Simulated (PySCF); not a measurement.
## AlO: single-point calculation

AlO, multiplicity 2, computed with BLYP/aug-cc-pVDZ, UKS (PySCF 2.14.0).

The geometry was optimised with PBE0-D4/def2-TZVP.

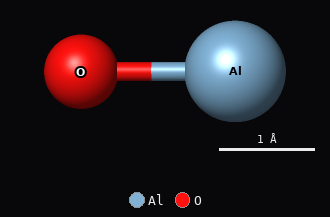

Figure 1. The structure as given in the input (ball-and-stick view, seen on its broad side). Sticks mark near contacts.

### The input (job.py)
```python
from pyscf import gto, dft

mol = gto.Mole()
mol.atom = 'Al 0.681776 -0.856018 0.529327; O 1.631236 -1.963684 1.233375'
mol.max_memory = 1860
mol.verbose = 3
mol.basis = 'aug-cc-pvdz'
mol.spin = 1
mol.build()

mf = dft.UKS(mol, xc='blyp')
mf.conv_tol = 1e-10
mf.grids.level = 5
mf.kernel()
if not mf.converged:
    mf = mf.newton().run(mf.mo_coeff, mf.mo_occ)

etot = mf.e_tot
print(f'total energy: {etot:.8f} hartree')
```

Hardware: 1 thread of Arm Neoverse V2, 112 GiB of memory available, shared host.

Launch command:
```bash
OMP_NUM_THREADS=1 python job.py
```

### The program's output
```
WARN: HOMO -0.213929948539407 >= LUMO -0.213929948539405

converged SCF energy = -317.628129261623  <S^2> = 0.75374931  2S+1 = 2.0037458
total energy: -317.62812926 hartree
```

### Results in brief

| quantity | value |
| --- | --- |
| outcome | converged |
| total energy | −317.628129 hartree |
| basis functions | 50 |
| ⟨S²⟩ | 0.754 |
| dipole moment | 4.13 D |
| wall time | 5.4 s |
| peak memory | 0.26 GiB |
